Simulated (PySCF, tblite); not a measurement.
# C₂H₂F₃NO: tautomers, NMR shifts

Wanted: tautomers, NMR shifts for C₂H₂F₃NO (`NC(=O)C(F)(F)F`).

Computed with tblite 0.8.0 and PySCF 2.14.0 and routines of our own; the level stands in each step. Atoms count from 0.

## 1. The system as given

9 atoms, charge 0, multiplicity 1; geometry from: start built from the parent or by distance geometry.

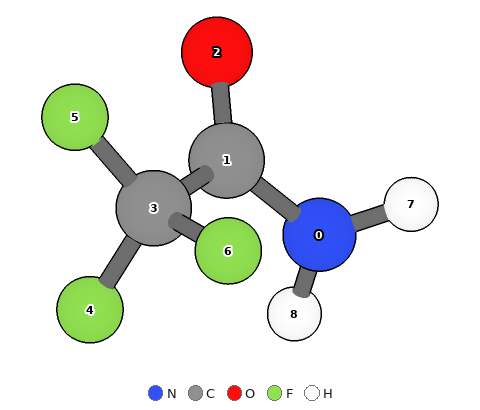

The starting geometry (nitrogen blue, carbon grey, oxygen red, fluorine green, hydrogen white).

## 2. Relaxing the molecule with GFN2-xTB

Job settings and geometry (Å):

```
{"job": {"kind": "relax", "xc": "GFN2-xTB", "basis": "xTB"}, "charge": 0, "multiplicity": 1}
N      1.397800    -0.377300     0.090300
C      0.246000     0.513200    -0.029300
O      0.519400     1.731500    -0.058600
C     -1.124000     0.011900    -0.065600
F     -1.225300    -0.837300    -1.153500
F     -1.970500     1.084500    -0.188100
F     -1.412300    -0.763000     1.052900
H      1.964800    -0.283500     0.974500
H      1.631200    -1.068000    -0.672900
```

Launch:

```bash
$ OMP_NUM_THREADS=1 python redox_run.py task.json out
```

The driver reads the jobs from task.json and runs them one after another.

Output:

```text
step      E/eV     max force
  0    -719.15142    6.602
  1    -719.64159    4.730
  2    -719.83834    2.559
  3    -719.93179    0.818
  4    -720.00716    0.823
  5    -720.06101    0.953
  6    -720.12974    0.986
  7    -720.19077    1.005
  8    -720.27920    1.083
  9    -720.34193    0.849
 10    -720.38609    0.659
 11    -720.42608    0.548
 12    -720.46300    0.747
 13    -720.50641    0.798
 14    -720.55819    0.760
 15    -720.61577    0.726
 16    -720.64438    0.853
 17    -720.65988    0.801
 18    -720.67489    0.419
 19    -720.68745    0.464
 20    -720.69778    0.276
 21    -720.70225    0.124
 22    -720.70400    0.115
 23    -720.70497    0.091
 24    -720.70567    0.072
 25    -720.70597    0.076
 26    -720.70610    0.034
 27    -720.70618    0.034
 28    -720.70633    0.048
 29    -720.70647    0.046
 30    -720.70659    0.030
 31    -720.70666    0.025
 32    -720.70671    0.019
 33    -720.70675    0.022
 34    -720.70678    0.017
 35    -720.70680    0.013
 36    -720.70682    0.009
```

Step by step: (not every step is listed)

```csv
step,energy from step 0 (eV),largest force (eV/Å)
0,0.0000,6.6021
1,-0.4902,4.7300
2,-0.6869,2.5588
3,-0.7804,0.8179
4,-0.8557,0.8234
5,-0.9096,0.9531
6,-0.9783,0.9865
7,-1.0394,1.0045
8,-1.1278,1.0827
10,-1.2347,0.6592
12,-1.3116,0.7467
14,-1.4068,0.7596
16,-1.4930,0.8531
18,-1.5235,0.4194
20,-1.5464,0.2760
22,-1.5526,0.1151
24,-1.5543,0.0718
26,-1.5547,0.0340
28,-1.5549,0.0475
30,-1.5552,0.0297
31,-1.5552,0.0245
32,-1.5553,0.0187
33,-1.5553,0.0224
34,-1.5554,0.0167
35,-1.5554,0.0133
36,-1.5554,0.0086
```

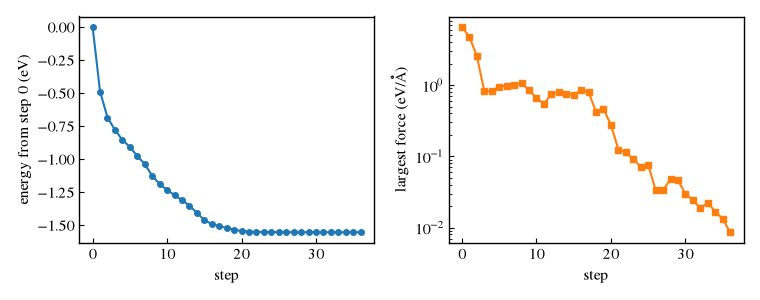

Energy and force, step by step.

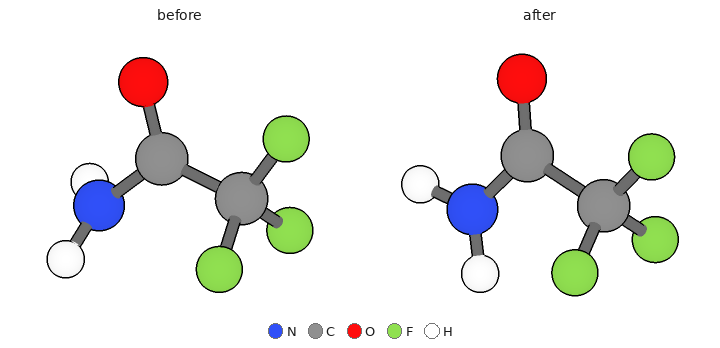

The geometry before (left) and after (right).

Distances of close pairs at the start and the end, largest changes first:

```
 bond  before (Å)  after (Å)  change (Å)
N0–C1       1.461      1.341      -0.120
C1–C3       1.459      1.560      +0.101
C1–O2       1.249      1.199      -0.050
N0–H8       1.055      1.006      -0.049
C3–F5       1.372      1.325      -0.047
N0–H7       1.055      1.008      -0.047
C3–F6       1.391      1.344      -0.046
C3–F4       1.384      1.347      -0.037
```

The next job starts from the end point, and lists it.

## 3. Vibrational analysis with GFN2-xTB

Job settings and geometry (Å):

```
{"job": {"kind": "ir", "xc": "GFN2-xTB", "basis": "xTB"}, "charge": 0, "multiplicity": 1}
N      1.307113    -0.341815     0.098980
C      0.358471     0.605375     0.130822
O      0.520398     1.773593     0.345256
C     -1.055143    -0.000489    -0.132954
F     -1.044513    -0.799191    -1.217421
F     -1.985192     0.923622    -0.321187
F     -1.442089    -0.773992     0.896418
H      2.264627    -0.069781     0.257019
H      1.103450    -1.305333    -0.107292
```

Output:

```text
mode    cm-1     km/mol
  1      19.9     13.52
  2     191.1     10.02
  3     215.1      2.98
  4     353.0     10.01
  5     393.8     48.58
  6     401.5    174.36
  7     444.9      0.39
  8     523.0     10.11
  9     559.3     59.42
 10     591.9     45.34
 11     695.3     17.99
 12     718.8      0.86
 13    1032.4     77.65
 14    1048.9    332.38
 15    1099.6    146.53
 16    1156.5    247.60
 17    1281.4     41.73
 18    1444.2     92.62
 19    1832.0    554.01
 20    3454.9     46.52
 21    3522.0     35.16
ZPE 125.485  H(298)-E 146.335  G(298)-E 43.507 kJ/mol  S 344.89 J/(mol K)
```

The strongest bands and the atoms that carry them (share of the mass-weighted mode):

| cm⁻¹ | km/mol | atoms |
| --- | --- | --- |
| 402 | 174.4 | H8 58 %, N0 15 % |
| 559 | 59.4 | H7 73 %, H8 12 % |
| 1032 | 77.7 | H8 32 %, N0 23 %, H7 21 %, O2 10 % |
| 1049 | 332.4 | C3 73 %, F6 13 %, F4 12 % |
| 1100 | 146.5 | C3 68 % |
| 1156 | 247.6 | C3 68 %, F5 22 % |
| 1444 | 92.6 | H8 40 %, H7 31 %, N0 21 % |
| 1832 | 554.0 | C1 64 %, O2 32 % |

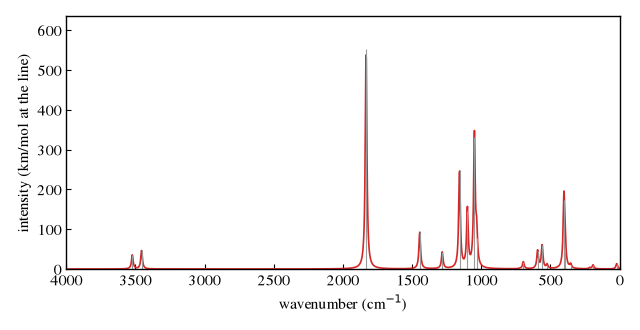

The infrared spectrum from these modes, unscaled. Lines are broadened to a width of 14 cm⁻¹ (Lorentzian).

## 4. Optimising the geometry at PBE0-D3(BJ)/def2-SVP

The job, as its differences from that of step 3:

```diff
@@ -1,2 +1,2 @@
-{"job": {"kind": "ir", "xc": "GFN2-xTB", "basis": "xTB"}, "charge": 0, "multiplicity": 1}
+{"job": {"xc": "PBE0", "basis": "def2-SVP", "d3": "d3bj", "grid": 1, "kind": "geom"}, "charge": 0, "multiplicity": 1}
 N      1.307113    -0.341815     0.098980
```

Output:

```text
step   0  E = -506.05461083  max force = 0.013741
step   1  E = -506.05523583  max force = 0.006587
step   2  E = -506.05581911  max force = 0.003927
step   3  E = -506.05591860  max force = 0.002497
step   4  E = -506.05594498  max force = 0.002122
step   5  E = -506.05602575  max force = 0.001269
step   6  E = -506.05611809  max force = 0.002076
step   7  E = -506.05628138  max force = 0.002752
step   8  E = -506.05637391  max force = 0.001615
step   9  E = -506.05642986  max force = 0.001503
step  10  E = -506.05646273  max force = 0.001245
step  11  E = -506.05650440  max force = 0.001593
step  12  E = -506.05654347  max force = 0.001025
step  13  E = -506.05655968  max force = 0.000331
step  14  E = -506.05657545  max force = 0.000680
step  15  E = -506.05631035  max force = 0.002757
step  16  E = -506.05654776  max force = 0.001520
step  17  E = -506.05658368  max force = 0.001188
step  18  E = -506.05655359  max force = 0.001735
step  19  E = -506.05659728  max force = 0.000903
step  20  E = -506.05661367  max force = 0.000414
step  21  E = -506.05662085  max force = 0.001014
step  22  E = -506.05662487  max force = 0.000995
step  23  E = -506.05662320  max force = 0.000260
optimisation converged
```

It took 99 s on 1 thread of Arm Neoverse V1, shared host; peak memory 0.45 GiB.

Relaxation path: (the energy doesn't fall at every step)

```
step  energy from step 0 (eV)  largest force component (eV/Å)
   0                   0.0000                          0.7066
   1                  -0.0170                          0.3387
   2                  -0.0329                          0.2019
   3                  -0.0356                          0.1284
   4                  -0.0363                          0.1091
   5                  -0.0385                          0.0653
   6                  -0.0410                          0.1068
   7                  -0.0455                          0.1415
   8                  -0.0480                          0.0830
   9                  -0.0495                          0.0773
  10                  -0.0504                          0.0640
  11                  -0.0515                          0.0819
  12                  -0.0526                          0.0527
  13                  -0.0530                          0.0170
  14                  -0.0535                          0.0350
  15                  -0.0462                          0.1418
  16                  -0.0527                          0.0782
  17                  -0.0537                          0.0611
  18                  -0.0529                          0.0892
  19                  -0.0541                          0.0464
  20                  -0.0545                          0.0213
  21                  -0.0547                          0.0521
  22                  -0.0548                          0.0512
  23                  -0.0548                          0.0134
```

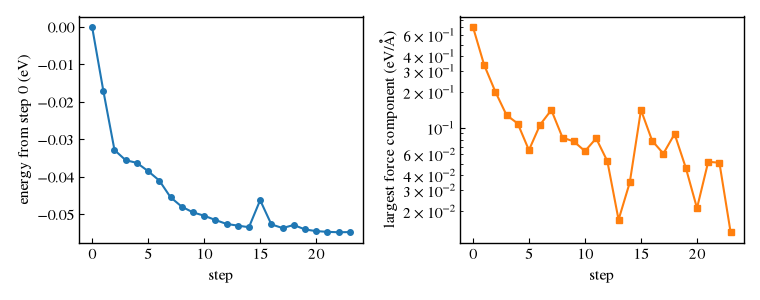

Energy and largest force along the relaxation.

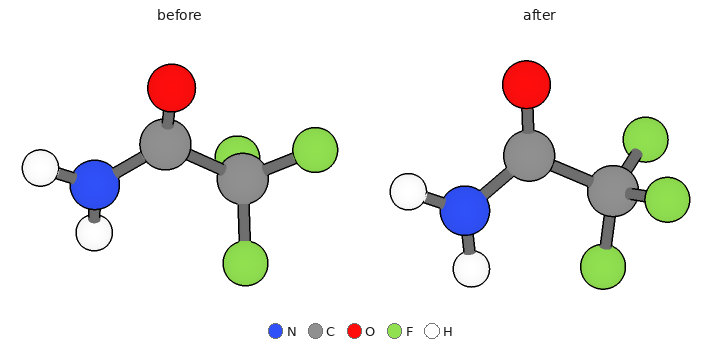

Before and after, at one scale.

Close pairs (by a distance rule), those that changed most:

```
 bond  before (Å)  after (Å)  change (Å)
C3–F6       1.344      1.323      -0.022
C1–C3       1.560      1.544      -0.016
C1–O2       1.199      1.205      +0.007
N0–C1       1.341      1.347      +0.007
N0–H7       1.008      1.012      +0.004
N0–H8       1.006      1.010      +0.004
C3–F4       1.347      1.344      -0.003
C3–F5       1.325      1.327      +0.003
```

The next job starts from the end point, and lists it.

| at the end point | value |
| --- | --- |
| point group (found at 0.08 Å tolerance) | C1 |
| rotational constants (GHz, main isotopes) | 3.810, 2.518, 2.061 |
| dipole moment (D) | 3.94 |

## 5. Harmonic vibrations (C2H2F3NO): PBE0-D3(BJ)/def2-SVP

Job settings and geometry (Å):

```
{"job": {"xc": "PBE0", "basis": "def2-SVP", "d3": "d3bj", "grid": 2, "kind": "hessian"}, "charge": 0, "multiplicity": 1}
N      1.323243    -0.382205    -0.077412
C      0.356051     0.459442     0.337090
O      0.514404     1.466164     0.980788
C     -1.065872     0.055946    -0.110311
F     -1.088154    -1.162911    -0.675301
F     -1.520433     0.924922    -1.004573
F     -1.889465     0.042690     0.924659
H      2.280514    -0.167171     0.170341
H      1.113695    -1.224143    -0.594155
```

Output:

```text
coarse grid: 8824 points
cycle   1  E = -505.7194591580  dE =  1.353e+00  |g| = 1.196e+00  |ddm| = 3.281e+00
cycle   2  E = -504.8801647482  dE =  8.393e-01  |g| = 2.415e+00  |ddm| = 3.097e+00
cycle   3  E = -505.9666793166  dE = -1.087e+00  |g| = 3.392e-01  |ddm| = 2.387e+00
cycle   4  E = -505.9859679003  dE = -1.929e-02  |g| = 1.315e-01  |ddm| = 3.654e-01
cycle   5  E = -505.9891580243  dE = -3.190e-03  |g| = 2.053e-02  |ddm| = 1.114e-01
cycle   6  E = -505.9892459893  dE = -8.796e-05  |g| = 7.138e-03  |ddm| = 2.192e-02
cycle   7  E = -505.9892563258  dE = -1.034e-05  |g| = 1.881e-03  |ddm| = 5.680e-03
cycle   8  E = -505.9892569697  dE = -6.439e-07  |g| = 4.970e-04  |ddm| = 2.085e-03
final grid: 90176 points
cycle   9  E = -506.0565560032  dE = -1.403e-05  |g| = 1.081e-02  |ddm| = 1.817e-02
cycle  10  E = -506.0564884875  dE =  6.752e-05  |g| = 2.149e-02  |ddm| = 2.413e-02
cycle  11  E = -506.0565781116  dE = -8.962e-05  |g| = 1.637e-03  |ddm| = 1.752e-02
cycle  12  E = -506.0565786017  dE = -4.901e-07  |g| = 1.524e-04  |ddm| = 1.440e-03
cycle  13  E = -506.0565786053  dE = -3.636e-09  |g| = 6.784e-05  |ddm| = 1.824e-04
cycle  14  E = -506.0565786062  dE = -8.240e-10  |g| = 1.641e-05  |ddm| = 6.309e-05
cycle  15  E = -506.0565786062  dE = -5.957e-11  |g| = 5.841e-06  |ddm| = 1.910e-05
converged SCF energy = -506.0565786062

mode    cm-1
  1      20.3
  2     250.9
  3     261.2
  4     373.9
  5     393.1
  6     432.4
  7     514.9
  8     590.1
  9     610.5
 10     654.5
 11     795.0
 12     808.8
 13    1098.1
 14    1219.3
 15    1264.0
 16    1285.4
 17    1454.5
 18    1601.2
 19    1906.4
 20    3627.4
 21    3769.6
ZPE 137.161  H(298)-E 156.745  G(298)-E 56.299 kJ/mol  S 336.90 J/(mol K)
```

Run time: 2.4 min. Hardware: 1 thread of Arm Neoverse V1, shared host; peak memory 1.6 GiB.

Zero-point energy 137.16 kJ/mol (xTB gave 125.48).

## 6. Single point (C2H2F3NO): wB97X-D3(BJ)/def2-TZVP

Geometry: PBE0-D3(BJ)/def2-SVP.

The job, as its differences from that of step 5:

```diff
@@ -1,2 +1,2 @@
-{"job": {"xc": "PBE0", "basis": "def2-SVP", "d3": "d3bj", "grid": 2, "kind": "hessian"}, "charge": 0, "multiplicity": 1}
+{"job": {"kind": "sp", "xc": "wB97X", "basis": "def2-TZVP", "d3": "d3bj", "grid": 2}, "charge": 0, "multiplicity": 1}
 N      1.323243    -0.382205    -0.077412
```

Output:

```text
coarse grid: 8824 points
cycle   1  E = -506.9160598062  dE =  1.553e+00  |g| = 1.308e+00  |ddm| = 2.461e+00
cycle   2  E = -506.6866451585  dE =  2.294e-01  |g| = 1.842e+00  |ddm| = 1.573e+00
cycle   3  E = -507.2280475623  dE = -5.414e-01  |g| = 1.604e-01  |ddm| = 9.274e-01
cycle   4  E = -507.2315098243  dE = -3.462e-03  |g| = 8.605e-02  |ddm| = 1.188e-01
cycle   5  E = -507.2327512061  dE = -1.241e-03  |g| = 1.082e-02  |ddm| = 5.356e-02
cycle   6  E = -507.2327887160  dE = -3.751e-05  |g| = 4.010e-03  |ddm| = 1.323e-02
cycle   7  E = -507.2327953746  dE = -6.659e-06  |g| = 1.315e-03  |ddm| = 6.494e-03
final grid: 90176 points
cycle   8  E = -507.2357798812  dE = -7.682e-05  |g| = 8.291e-03  |ddm| = 3.211e-02
cycle   9  E = -507.2357779248  dE =  1.956e-06  |g| = 8.946e-03  |ddm| = 7.255e-03
cycle  10  E = -507.2357892214  dE = -1.130e-05  |g| = 9.312e-04  |ddm| = 4.383e-03
cycle  11  E = -507.2357893672  dE = -1.459e-07  |g| = 4.968e-04  |ddm| = 6.385e-04
cycle  12  E = -507.2357894137  dE = -4.648e-08  |g| = 9.939e-05  |ddm| = 3.791e-04
cycle  13  E = -507.2357894179  dE = -4.197e-09  |g| = 3.968e-05  |ddm| = 1.507e-04
converged SCF energy = -507.2357894179
```

Run time: 13 s. Hardware: 1 thread of Arm Neoverse V1, shared host; peak memory 0.76 GiB.

## 7. Single point (C2H2F3NO): wB97X-D3(BJ)/def2-TZVP in diethylether

Geometry: PBE0-D3(BJ)/def2-SVP.

The job, as its differences from that of step 6:

```diff
@@ -1,2 +1,2 @@
-{"job": {"kind": "sp", "xc": "wB97X", "basis": "def2-TZVP", "d3": "d3bj", "grid": 2}, "charge": 0, "multiplicity": 1}
+{"job": {"kind": "sp", "xc": "wB97X", "basis": "def2-TZVP", "d3": "d3bj", "grid": 2, "solvent": "diethylether"}, "charge": 0, "multiplicity": 1}
 N      1.323243    -0.382205    -0.077412
```

Output:

```text
final grid: 90176 points
cycle   1  E = -507.2448845673  dE = -9.066e-04  |g| = 3.310e-02  |ddm| = 1.139e-01
cycle   2  E = -507.2448502290  dE =  3.434e-05  |g| = 4.004e-02  |ddm| = 4.317e-02
cycle   3  E = -507.2451194109  dE = -2.692e-04  |g| = 3.595e-03  |ddm| = 2.012e-02
cycle   4  E = -507.2451263536  dE = -6.943e-06  |g| = 1.556e-03  |ddm| = 8.103e-03
cycle   5  E = -507.2451272001  dE = -8.465e-07  |g| = 6.649e-04  |ddm| = 2.439e-03
cycle   6  E = -507.2451273482  dE = -1.481e-07  |g| = 1.988e-04  |ddm| = 1.004e-03
cycle   7  E = -507.2451273668  dE = -1.862e-08  |g| = 7.728e-05  |ddm| = 3.919e-04
cycle   8  E = -507.2451273689  dE = -2.058e-09  |g| = 1.709e-05  |ddm| = 1.368e-04
converged SCF energy = -507.2451273689
```

Run time: 12 s. Hardware: 1 thread of Arm Neoverse V1, shared host; peak memory 0.78 GiB.

## 8. Single point (C₂H₂F₃NO): wB97X-D3(BJ)/def2-TZVP in N,N-dimethylformamide

Geometry: PBE0-D3(BJ)/def2-SVP.

The job, as its differences from that of step 7:

```diff
@@ -1,2 +1,2 @@
-{"job": {"kind": "sp", "xc": "wB97X", "basis": "def2-TZVP", "d3": "d3bj", "grid": 2, "solvent": "diethylether"}, "charge": 0, "multiplicity": 1}
+{"job": {"kind": "sp", "xc": "wB97X", "basis": "def2-TZVP", "d3": "d3bj", "grid": 2, "solvent": "N,N-dimethylformamide"}, "charge": 0, "multiplicity": 1}
 N      1.323243    -0.382205    -0.077412
```

Output:

```text
final grid: 90176 points
cycle   1  E = -507.2488125004  dE = -1.804e-03  |g| = 4.442e-02  |ddm| = 1.569e-01
cycle   2  E = -507.2488273822  dE = -1.488e-05  |g| = 5.136e-02  |ddm| = 5.988e-02
cycle   3  E = -507.2492752816  dE = -4.479e-04  |g| = 5.883e-03  |ddm| = 2.628e-02
cycle   4  E = -507.2492956533  dE = -2.037e-05  |g| = 2.181e-03  |ddm| = 1.462e-02
cycle   5  E = -507.2492974051  dE = -1.752e-06  |g| = 9.523e-04  |ddm| = 3.477e-03
cycle   6  E = -507.2492977215  dE = -3.164e-07  |g| = 2.821e-04  |ddm| = 1.412e-03
cycle   7  E = -507.2492977644  dE = -4.284e-08  |g| = 1.100e-04  |ddm| = 6.193e-04
cycle   8  E = -507.2492977683  dE = -3.908e-09  |g| = 2.219e-05  |ddm| = 1.795e-04
converged SCF energy = -507.2492977683
```

It took 12 s on 1 thread of Arm Neoverse V1, shared host; peak memory 0.78 GiB.

## 9. Single point (C2H2F3NO): wB97X-D3(BJ)/def2-TZVP in tetrahydrofuran

Geometry: PBE0-D3(BJ)/def2-SVP.

The job, as its differences from that of step 8:

```diff
@@ -1,2 +1,2 @@
-{"job": {"kind": "sp", "xc": "wB97X", "basis": "def2-TZVP", "d3": "d3bj", "grid": 2, "solvent": "N,N-dimethylformamide"}, "charge": 0, "multiplicity": 1}
+{"job": {"kind": "sp", "xc": "wB97X", "basis": "def2-TZVP", "d3": "d3bj", "grid": 2, "solvent": "tetrahydrofuran"}, "charge": 0, "multiplicity": 1}
 N      1.323243    -0.382205    -0.077412
```

Output:

```text
final grid: 90176 points
cycle   1  E = -507.2466680083  dE = -1.281e-03  |g| = 3.840e-02  |ddm| = 1.338e-01
cycle   2  E = -507.2466471414  dE =  2.087e-05  |g| = 4.551e-02  |ddm| = 5.055e-02
cycle   3  E = -507.2469964197  dE = -3.493e-04  |g| = 4.567e-03  |ddm| = 2.303e-02
cycle   4  E = -507.2470081228  dE = -1.170e-05  |g| = 1.846e-03  |ddm| = 1.073e-02
cycle   5  E = -507.2470093402  dE = -1.217e-06  |g| = 7.937e-04  |ddm| = 2.902e-03
cycle   6  E = -507.2470095552  dE = -2.150e-07  |g| = 2.364e-04  |ddm| = 1.186e-03
cycle   7  E = -507.2470095832  dE = -2.802e-08  |g| = 9.239e-05  |ddm| = 4.904e-04
cycle   8  E = -507.2470095861  dE = -2.855e-09  |g| = 1.953e-05  |ddm| = 1.577e-04
converged SCF energy = -507.2470095861
```

Wall time 12 s (1 thread of Arm Neoverse V1, shared host); peak memory 0.78 GiB.

## 10. Relaxing the molecule with GFN2-xTB

This step treats C2H2F3NO, `N=C(O)C(F)(F)F`.

Job settings and geometry (Å):

```
{"job": {"kind": "relax", "xc": "GFN2-xTB", "basis": "xTB"}, "charge": 0, "multiplicity": 1}
N      0.920100     1.171600    -0.367300
C      0.459300     0.034900    -0.031400
O      1.410200    -0.963100     0.294500
C     -0.983000    -0.295500     0.076100
F     -1.364600    -1.347800    -0.723800
F     -1.388000    -0.575000     1.376000
F     -1.640500     0.853100    -0.328400
H      0.198400     1.917400    -0.580100
H      2.415300    -0.783700     0.234000
```

Output:

```text
step      E/eV     max force
  0    -719.64463    4.687
  1    -720.05279    1.637
  2    -720.13711    1.684
  3    -720.19681    0.955
  4    -720.23448    0.501
  5    -720.24973    0.364
  6    -720.26284    0.365
  7    -720.27662    0.456
  8    -720.28253    0.274
  9    -720.28617    0.237
 10    -720.28895    0.170
 11    -720.29131    0.212
 12    -720.29322    0.164
 13    -720.29531    0.150
 14    -720.29736    0.151
 15    -720.29879    0.097
 16    -720.29943    0.071
 17    -720.29969    0.045
 18    -720.29985    0.035
 19    -720.29992    0.026
 20    -720.29996    0.015
 21    -720.29998    0.016
 22    -720.30001    0.018
 23    -720.30005    0.019
 24    -720.30007    0.011
 25    -720.30008    0.009
```

The steps of the relaxation:

```csv
step,energy from step 0 (eV),largest force (eV/Å)
0,0.0000,4.6872
1,-0.4082,1.6370
2,-0.4925,1.6843
3,-0.5522,0.9554
4,-0.5898,0.5009
5,-0.6051,0.3644
6,-0.6182,0.3648
7,-0.6320,0.4561
8,-0.6379,0.2743
9,-0.6415,0.2366
10,-0.6443,0.1698
11,-0.6467,0.2117
12,-0.6486,0.1637
13,-0.6507,0.1501
14,-0.6527,0.1505
15,-0.6542,0.0965
16,-0.6548,0.0707
17,-0.6551,0.0450
18,-0.6552,0.0346
19,-0.6553,0.0257
20,-0.6553,0.0151
21,-0.6553,0.0156
22,-0.6554,0.0175
23,-0.6554,0.0192
24,-0.6554,0.0111
25,-0.6554,0.0088
```

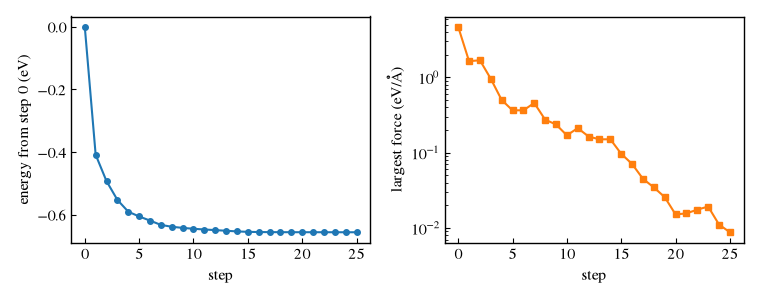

Energy and force, step by step.

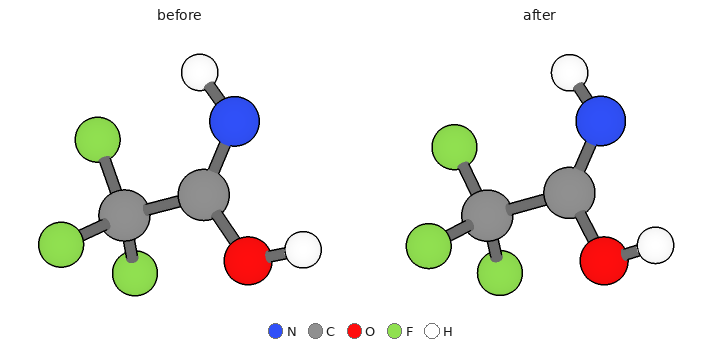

The geometry before (left) and after (right).

Distances of close pairs at the start and the end, largest changes first:

```
 bond  before (Å)  after (Å)  change (Å)
C1–O2       1.416      1.323      -0.094
C1–C3       1.484      1.544      +0.061
C3–F5       1.390      1.337      -0.053
O2–H8       1.023      0.970      -0.052
N0–H7       1.059      1.012      -0.047
C3–F6       1.384      1.341      -0.043
C3–F4       1.376      1.336      -0.040
N0–C1       1.272      1.250      -0.021
```

The next job starts from the end point, and lists it.

(Part 1 of 4 ends here.)
